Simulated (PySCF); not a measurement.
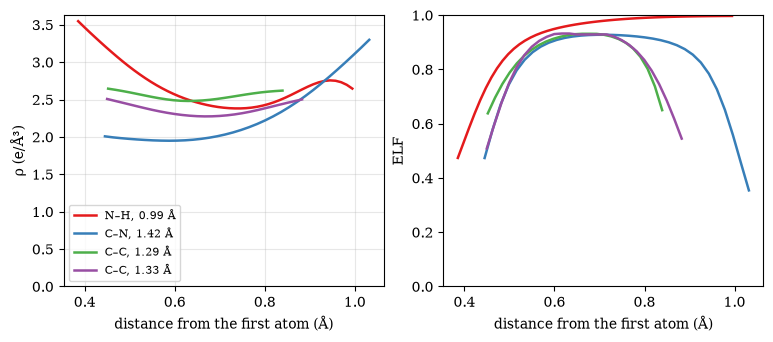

Figure. C7H11N (SMILES C=CC(=C)C(=C)CN). Total electron density and electron localisation function along straight lines between neighbouring atoms. The curves leave out the atomic cores.

Geometry: GFN2-xTB, MD frame at 250 fs, 400 K.

The calculation used PBE0/pcSseg-1, SCF density, gas phase, non-relativistic (PySCF).

```yaml
atoms:
  - { symbol: C, position_ang: [-2.4636, -0.8404, 1.0645] }
  - { symbol: C, position_ang: [-2.1747, -0.8515, -0.1938] }
  - { symbol: C, position_ang: [-0.8393, -0.7966, -0.7793] }
  - { symbol: C, position_ang: [-0.7021, -0.6419, -2.0954] }
  - { symbol: C, position_ang: [0.3223, -0.9621, 0.0769] }
  - { symbol: C, position_ang: [0.8383, -2.1238, 0.5468] }
  - { symbol: C, position_ang: [1.1213, 0.2566, 0.4096] }
  - { symbol: N, position_ang: [2.4319, -0.0072, 0.8979] }
  - { symbol: H, position_ang: [-3.4270, -0.8346, 1.4562] }
  - { symbol: H, position_ang: [-1.6450, -0.8704, 1.7092] }
  - { symbol: H, position_ang: [-2.9337, -0.8423, -0.9752] }
  - { symbol: H, position_ang: [-1.4984, -0.7925, -2.7259] }
  - { symbol: H, position_ang: [0.1789, -0.4253, -2.5809] }
  - { symbol: H, position_ang: [0.4916, -3.1219, 0.3221] }
  - { symbol: H, position_ang: [1.6474, -2.1828, 1.2666] }
  - { symbol: H, position_ang: [1.0127, 0.8124, -0.5658] }
  - { symbol: H, position_ang: [0.6109, 0.7681, 1.2549] }
  - { symbol: H, position_ang: [2.9295, -0.6887, 0.3082] }
  - { symbol: H, position_ang: [2.9832, 0.8160, 0.9821] }
```

### What kind of bonding do the profiles show?

N–H (0.99 Å): the density is about 2.9 e/Å³ at the midpoint; the ELF climbs to about 1 towards the hydrogen, as it does in any bond to H: an ordinary covalent bond to hydrogen.
C–N (1.42 Å): ρ at the midpoint is about 2 e/Å³; the ELF peaks at about 0.95 between the atoms, as expected for localised, covalent bonding.
C–C (1.29 Å): ρ is about 2.5 e/Å³ halfway; the ELF peaks at about 0.95 between the atoms (a multiple bond).
C–C (1.33 Å): the density is about 2.3 e/Å³ at the midpoint; the ELF peaks at about 0.95 between the atoms: a multiple bond.

Cost: the PBE0/pcSseg-1 NMR shielding run behind this (19 atoms in its input) needed 35 s (wall time) on one thread of Arm Neoverse V1, with a peak memory of 1 GiB. The host was shared, so the time is rough.
